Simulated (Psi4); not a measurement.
Run report: O₂, property calculation

O₂, multiplicity 3, computed with PBE/cc-pVTZ-F12, UKS (Psi4 1.11).

The geometry comes from this level: GFN2-xTB.

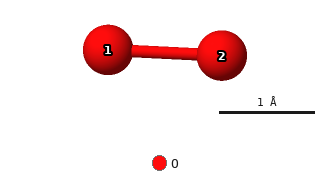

Figure 1. The input geometry (ball-and-stick view, seen at a tilt; atoms are numbered from 1 in the order of the input).

### Key numbers

```tsv
quantity	value
outcome	converged
total energy	−150.255071 hartree
basis functions	106
⟨S²⟩	2.005
dipole moment	0.00 D
hardware	1 thread of Intel Xeon (Granite Rapids), 16 GiB of memory available, shared host
wall time	5.4 s
peak memory	0.65 GiB
```

### Input file (calc.py)
```python
import psi4

psi4.set_memory(1600000000)
psi4.set_num_threads(1)
psi4.set_output_file('output.dat', False)

geom = psi4.geometry("""
0 3
O      0.97685613    -0.31603780     0.50313958
O     -0.97685613     0.31603780    -0.50313958
units bohr
symmetry c1
""")

psi4.set_options({
    'basis': 'cc-pVTZ-F12',
    'reference': 'uks',
    'puream': True,
    'scf_type': 'pk',
    'dft_radial_points': 99,
    'dft_spherical_points': 590,
    'maxiter': 150,
})

energy_value, wavefunction = psi4.energy("pbe", return_wfn=True)
psi4.oeprop(wavefunction, "DIPOLE", "QUADRUPOLE", "MULLIKEN_CHARGES", "LOWDIN_CHARGES", title="PBE")
print(f'pbe energy: {energy_value:.10f} Eh')
```

Launch command:
```bash
python calc.py
```

### What the program printed
```
Psi4 1.11 release

   => Loading Basis Set <=

    Name: CC-PVTZ-F12
    Role: ORBITAL
    Keyword: BASIS

         ---------------------------------------------------------
                                   SCF
                              UKS Reference
                        1 Threads,   1525 MiB Core
         ---------------------------------------------------------

  ==> Geometry <==

    Molecular point group: c1
    Full point group: D_inf_h

    Geometry (in Bohr), charge = 0, multiplicity = 3:

       Center              X                  Y                   Z               Mass
    ------------   -----------------  -----------------  -----------------  -----------------
         O            1.143362246495     0.000000000000    -0.000000000000    15.994914619570
         O           -1.143362246495    -0.000000000000     0.000000000000    15.994914619570

  Running in c1 symmetry.

  Rotational constants: A = ************  B =      1.43951  C =      1.43951 [cm^-1]
  Rotational constants: A = ************  B =  43155.41689  C =  43155.41689 [MHz]
  Nuclear repulsion =   27.987630427800006

  Charge       = 0
  Multiplicity = 3
  Electrons    = 16
  Nalpha       = 9
  Nbeta        = 7

  ==> Algorithm <==

  SCF Algorithm Type is PK.
  DIIS enabled.
  MOM disabled.
  Fractional occupation disabled.
  Guess Type is SAD.
  Energy threshold   = 1.00e-06
  Density threshold  = 1.00e-06
  Integral threshold = 1.00e-12

  ==> Primary Basis <==

  Basis Set: CC-PVTZ-F12
    Blend: CC-PVTZ-F12
    Number of shells: 34
    Number of basis functions: 106
    Number of Cartesian functions: 124
    Spherical Harmonics?: true
    Max angular momentum: 3

  ==> DFT Potential <==

   => LibXC <=

    Version 7.1.2

   => Composite Functional: PBE <=

    PBE GGA Exchange-Correlation Functional

    Deriv               =              1
    GGA                 =           TRUE
    Meta                =          FALSE

    Exchange Hybrid     =          FALSE
    MP2 Hybrid          =          FALSE

   => Exchange Functionals <=

    1.0000     XC_GGA_X_PBE

   => Correlation Functionals <=

    1.0000     XC_GGA_C_PBE

   => LibXC Density Thresholds  <==

    XC_GGA_C_PBE:  1.00E-12
    XC_GGA_X_PBE:  1.00E-15

   => Molecular Quadrature <=

    Radial Scheme          =       TREUTLER
    Pruning Scheme         =           NONE
    Nuclear Scheme         =       TREUTLER

    Blocking Scheme        =         OCTREE
    BS radius alpha        =              1
    Pruning alpha          =              1
    Radial Points          =             99
    Spherical Points       =            590
    Total Points           =         115296
    Total Blocks           =            936
    Max Points             =            256
    Max Functions          =            106
    Weights Tolerance      =       1.00E-15

  ==> Integral Setup <==

  Using in-core PK algorithm.
   Calculation information:
      Number of atoms:                   2
      Number of AO shells:              34
      Number of primitives:             68
      Number of atomic orbitals:       124
      Number of basis functions:       106

      Integral cutoff                 1.00e-12
      Number of threads:                 1

  Performing in-core PK
  Using 32165912 doubles for integral storage.
  We computed 176636 shell quartets total.
  Whereas there are 177310 unique shell quartets.

  ==> DiskJK: Disk-Based J/K Matrices <==

    J tasked:                  Yes
    K tasked:                   No
    wK tasked:                  No
    Memory [MiB]:              963
    Schwarz Cutoff:          1E-12

  Cached 50.0% of DFT collocation blocks in 0.153 [GiB].

  Minimum eigenvalue in the overlap matrix is 6.5505704112E-04.
  Reciprocal condition number of the overlap matrix is 1.2122452968E-04.
    Using symmetric orthogonalization.

  ==> Pre-Iterations <==

  SCF Guess: Superposition of Atomic Densities via on-the-fly atomic UHF (no occupation information).

   -------------------------
    Irrep   Nso     Nmo
   -------------------------
     A        106     106
   -------------------------
    Total     106     106
   -------------------------

  ==> Iterations <==

                        Total Energy        Delta E     RMS |[F,P]|

   @UKS iter SAD:  -149.96588585539072   -1.49966e+02   0.00000e+00
   @UKS iter   1:  -150.22718876005746   -2.61303e-01   2.80383e-03 DIIS/ADIIS
   @UKS iter   2:  -150.22831536901504   -1.12661e-03   2.65588e-03 DIIS/ADIIS
   @UKS iter   3:  -150.25469902320677   -2.63837e-02   3.13788e-04 DIIS/ADIIS
   @UKS iter   4:  -150.25505658959352   -3.57566e-04   6.50827e-05 DIIS
   @UKS iter   5:  -150.25507104046901   -1.44509e-05   4.09402e-06 DIIS
   @UKS iter   6:  -150.25507112411893   -8.36499e-08   5.67394e-07 DIIS
  Energy and wave function converged.

  ==> Post-Iterations <==

   Electrons on quadrature grid:
      Nalpha   =    9.0000000143 ; deviation = 1.432e-08
      Nbeta    =    7.0000000103 ; deviation = 1.034e-08
      Ntotal   =   16.0000000247 ; deviation = 2.466e-08

   @Spin Contamination Metric:   4.619026568E-03
   @S^2 Expected:                2.000000000E+00
   @S^2 Observed:                2.004619027E+00
   @S   Expected:                1.000000000E+00
   @S   Observed:                1.000000000E+00

    Orbital Energies [Eh]
    ---------------------

    Alpha Occupied:

       1A    -18.902583     2A    -18.902551     3A     -1.208300
       4A     -0.754501     5A     -0.498750     6A     -0.497544
       7A     -0.497544     8A     -0.251480     9A     -0.251480

    Alpha Virtual:

      10A      0.034231    11A      0.037384    12A      0.063981
      13A      0.063981    14A      0.116720    15A      0.121298
      16A      0.121298    17A      0.157352    18A      0.257601
      19A      0.490928    20A      0.494795    21A      0.494795
      22A      0.533984    23A      0.542442    24A      0.542442
      25A      0.660938    26A      0.693340    27A      0.693340
      28A      0.877184    29A      0.877184    30A      0.927825
      31A      1.027879    32A      1.027879    33A      1.423696
      34A      1.423696    35A      1.437433    36A      1.446018
      37A      1.697885    38A      1.697885    39A      1.729338
      40A      1.876209    41A      1.876209    42A      1.940424
      43A      1.940424    44A      2.082711    45A      2.082711
      46A      2.182211    47A      2.182211    48A      2.230404
      49A      2.230404    50A      2.488792    51A      2.610275
      52A      2.610275    53A      3.005106    54A      3.043847
      55A      3.043847    56A      3.096681    57A      3.243609
      58A      3.243609    59A      3.264939    60A      3.264939
      61A      3.365300    62A      3.365300    63A      3.438280
      64A      3.683398    65A      3.733450    66A      3.883584
      67A      3.883584    68A      5.694064    69A      5.723904
      70A      5.723904    71A      5.892111    72A      5.892111
      73A      6.051631    74A      6.055576    75A      6.055576
      76A      6.231006    77A      6.231006    78A      6.621516
      79A      6.621516    80A      7.155937    81A      7.155937
      82A      7.681818    83A      8.518756    84A      8.518756
      85A      9.307036    86A      9.314095    87A      9.314095
      88A      9.787191    89A     10.076073    90A     10.076074
      91A     10.221618    92A     10.221618    93A     10.289852
      94A     10.289853    95A     10.893830    96A     10.893830
      97A     11.161348    98A     12.781262    99A     35.507407
     100A     35.507407   101A     36.034923   102A     36.119444
     103A     36.119444   104A     36.867469   105A     39.112061
     106A     41.109439

    Beta Occupied:

       1A    -18.876398     2A    -18.876363     3A     -1.164662
       4A     -0.688567     5A     -0.465239     6A     -0.429165
       7A     -0.429165

    Beta Virtual:

       8A     -0.166568     9A     -0.166568    10A      0.045529
      11A      0.047622    12A      0.072630    13A      0.072630
      14A      0.121144    15A      0.133010    16A      0.133010
      17A      0.189363    18A      0.271388    19A      0.497168
      20A      0.518378    21A      0.518378    22A      0.544335
      23A      0.568558    24A      0.568558    25A      0.680119
      26A      0.719197    27A      0.719197    28A      0.895351
      29A      0.895351    30A      0.956195    31A      1.068240
      32A      1.068240    33A      1.450927    34A      1.450927
      35A      1.454066    36A      1.462320    37A      1.723223
      38A      1.723223    39A      1.746195    40A      1.892731
      41A      1.892731    42A      1.986746    43A      1.986746
      44A      2.121755    45A      2.121755    46A      2.217578
      47A      2.217578    48A      2.277152    49A      2.277152
      50A      2.507369    51A      2.638996    52A      2.638996
      53A      3.036919    54A      3.115345    55A      3.115345
      56A      3.130173    57A      3.290224    58A      3.290224
      59A      3.320613    60A      3.320613    61A      3.408514
      62A      3.408514    63A      3.490097    64A      3.723045
      65A      3.749227    66A      3.929546    67A      3.929546
      68A      5.739001    69A      5.756589    70A      5.756589
      71A      5.938788    72A      5.938788    73A      6.083347
      74A      6.138473    75A      6.138473    76A      6.316129
      77A      6.316129    78A      6.678196    79A      6.678196
      80A      7.209086    81A      7.209086    82A      7.736324
      83A      8.599647    84A      8.599647    85A      9.333969
      86A      9.384171    87A      9.384171    88A      9.807106
      89A     10.200748    90A     10.200749    91A     10.289026
      92A     10.289026    93A     10.414119    94A     10.414120
      95A     10.961237    96A     10.961237    97A     11.204209
      98A     12.812343    99A     35.577459   100A     35.577459
     101A     36.058221   102A     36.190082   103A     36.190082
     104A     36.892726   105A     39.145851   106A     41.144818

    Final Occupation by Irrep:
              A
    DOCC [     7 ]
    SOCC [     2 ]
    NA   [     9 ]
    NB   [     7 ]

  @UKS Final Energy:  -150.25507112411893

   => Energetics <=

    Nuclear Repulsion Energy =             27.9876304278000063
    One-Electron Energy =                -261.7302418972348619
    Two-Electron Energy =                 100.3744964877971313
    DFT Exchange-Correlation Energy =     -16.8869561424812105
    Empirical Dispersion Energy =           0.0000000000000000
    VV10 Nonlocal Energy =                  0.0000000000000000
    Total Energy =                       -150.2550711241189276

  UHF NO Occupations:
  HONO-2 :    7  A 1.9992113
  HONO-1 :    8  A 1.0000000
  HONO-0 :    9  A 1.0000000
  LUNO+0 :   10  A 0.0007887
  LUNO+1 :   11  A 0.0007887
  LUNO+2 :   12  A 0.0004535
  LUNO+3 :   13  A 0.0002384

Computation Completed

Properties will be evaluated at   0.000000,   0.000000,   0.000000 [a0]

Properties computed using the SCF density matrix

 Multipole Moments:

 ------------------------------------------------------------------------------------
     Multipole            Electronic (a.u.)      Nuclear  (a.u.)        Total (a.u.)
 ------------------------------------------------------------------------------------

 L = 1.  Multiply by 2.5417464519 to convert [e a0] to [Debye]
 Dipole X            :         -0.0000000            0.0000000           -0.0000000
 Dipole Y            :          0.0000000            0.0000000            0.0000000
 Dipole Z            :          0.0000000            0.0000000            0.0000000
 Magnitude           :                                                    0.0000000

 ------------------------------------------------------------------------------------

	total time  =          4 seconds =       0.07 minutes

Properties will be evaluated at   0.000000,   0.000000,   0.000000 [a0]

Properties computed using the PBE density matrix

 Multipole Moments:

 ------------------------------------------------------------------------------------
     Multipole            Electronic (a.u.)      Nuclear  (a.u.)        Total (a.u.)
 ------------------------------------------------------------------------------------

 L = 1.  Multiply by 2.5417464519 to convert [e a0] to [Debye]
 Dipole X            :         -0.0000000            0.0000000           -0.0000000
 Dipole Y            :          0.0000000            0.0000000            0.0000000
 Dipole Z            :          0.0000000            0.0000000            0.0000000
 Magnitude           :                                                    0.0000000

 L = 2.  Multiply by 1.3450342976 to convert [e a0^2] to [Debye ang]
 Quadrupole XX       :        -28.8207502           20.9164356           -7.9043146
 Quadrupole XY       :         -0.0000000            0.0000000           -0.0000000
 Quadrupole XZ       :          0.0000000           -0.0000000            0.0000000
 Quadrupole YY       :         -7.5394143            0.0000000           -7.5394143
 Quadrupole YZ       :          0.0000000           -0.0000000            0.0000000
 Quadrupole ZZ       :         -7.5394143            0.0000000           -7.5394143
 Traceless XX        :        -14.1875573           13.9442904           -0.2432669
 Traceless YY        :          7.0937786           -6.9721452            0.1216334
 Traceless ZZ        :          7.0937786           -6.9721452            0.1216334

 ------------------------------------------------------------------------------------
  Mulliken Charges: (a.u.)
   Center  Symbol    Alpha    Beta     Spin     Total
       1     O     4.50000  3.50000  1.00000 -0.00000
       2     O     4.50000  3.50000  1.00000  0.00000

   Total alpha =  9.00000, Total beta =  7.00000, Total charge =  0.00000

  Lowdin Charges: (a.u.)
   Center  Symbol    Alpha    Beta     Spin     Total
       1     O     4.50000  3.50000  1.00000 -0.00000
       2     O     4.50000  3.50000  1.00000  0.00000

  Total alpha =  9.00000, Total beta =  7.00000, Total charge =  0.00000
```

### Standard output
```
pbe energy: -150.2550711241 Eh
```
